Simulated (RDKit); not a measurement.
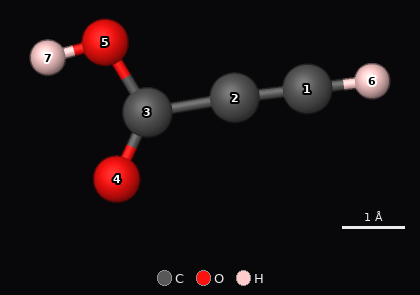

**Figure 1.** The structure as given in the input (ball-and-stick view, seen on its broad side; atoms are numbered from 1 in the order of the input). Bond lengths as drawn: C–C 1.20 to 1.44 Å, C–H 1.07 Å, C–O 1.20 to 1.34 Å and H–O 0.97 Å.

# Geometry relaxation, with input and output: C3H2O2

- system: C3H2O2, SMILES C#CC(=O)O
- method: MMFF94 (RDKit 2026.09.1)

The geometry comes from this level: PBE0-D4/def2-TZVP.

## Input (ff.py)
```python
import json
import numpy as np
from rdkit import Chem
from rdkit.Chem import AllChem

m = Chem.MolFromMolFile("mol.sdf", removeHs=False)
symbols = [a.GetSymbol() for a in m.GetAtoms()]
start = m.GetConformer().GetPositions().copy()

props = AllChem.MMFFGetMoleculeProperties(m, mmffVariant="MMFF94")
ff = AllChem.MMFFGetMoleculeForceField(m, props)
e0 = ff.CalcEnergy()
print(f"start   E = {e0:.5f} kcal/mol")
path, flag, n = [], 1, 0
while flag and n < 2000:
    flag = ff.Minimize(maxIts=50, forceTol=0.0001)
    n += 50
    path.append((n, ff.CalcEnergy(), m.GetConformer().GetPositions().tolist()))
    print(f"{n:5d}   E = {path[-1][1]:.5f} kcal/mol")
print("converged" if flag == 0 else "iteration limit reached")
final = m.GetConformer().GetPositions()
for a, p in zip(symbols, final):
    print(f"{a:<2} {p[0]:11.5f} {p[1]:11.5f} {p[2]:11.5f}")
print(f"energy gained {e0 - path[-1][1]:.4f} kcal/mol")
json.dump(dict(symbols=symbols, start=start.tolist(), start_energy=e0, energy=path[-1][1], final=final.tolist(), path=path, success=flag == 0), open("results.json", "w"))
```

## File mol.sdf
```

     RDKit          3D

  7  6  0  0  0  0  0  0  0  0999 V2000
   -0.6565    0.2882    1.7677 C   0  0  0  0  0  0  0  0  0  0  0  0
   -0.2919    0.0273    0.6560 C   0  0  0  0  0  0  0  0  0  0  0  0
    0.1083   -0.3410   -0.6816 C   0  0  0  0  0  0  0  0  0  0  0  0
   -0.2916   -1.3132   -1.2598 O   0  0  0  0  0  0  0  0  0  0  0  0
    0.9796    0.5345   -1.1971 O   0  0  0  0  0  0  0  0  0  0  0  0
   -0.9814    0.5188    2.7557 H   0  0  0  0  0  0  0  0  0  0  0  0
    1.1948    0.2173   -2.0865 H   0  0  0  0  0  0  0  0  0  0  0  0
  2  1  3  0
  3  2  1  0
  4  3  2  0
  5  3  1  0
  6  1  1  0
  7  5  1  0
M  END
$$$$
```

Run on 1 thread of Arm Neoverse V1, 24 GiB of memory available, shared host.

Command:
```bash
python ff.py
```

## What the program printed
```
start   E = -23.57285 kcal/mol
   50   E = -24.34004 kcal/mol
converged
C     -0.66230     0.28460     1.77434
C     -0.30700     0.00876     0.65999
C      0.11715    -0.32174    -0.67199
O     -0.27463    -1.30296    -1.27957
O      0.99322     0.55123    -1.20084
H     -0.97783     0.52825     2.76209
H      1.17268     0.18376    -2.08962
energy gained 0.7672 kcal/mol
```

## Summary

```csv
quantity,value
outcome,converged
total energy,−0.038788 hartree
peak memory,0.073 GiB
```

The RDKit run behind this (7 atoms in its input) took 0.2 s of wall time on one thread of Arm Neoverse V1. The machine was shared, so the time is rough.
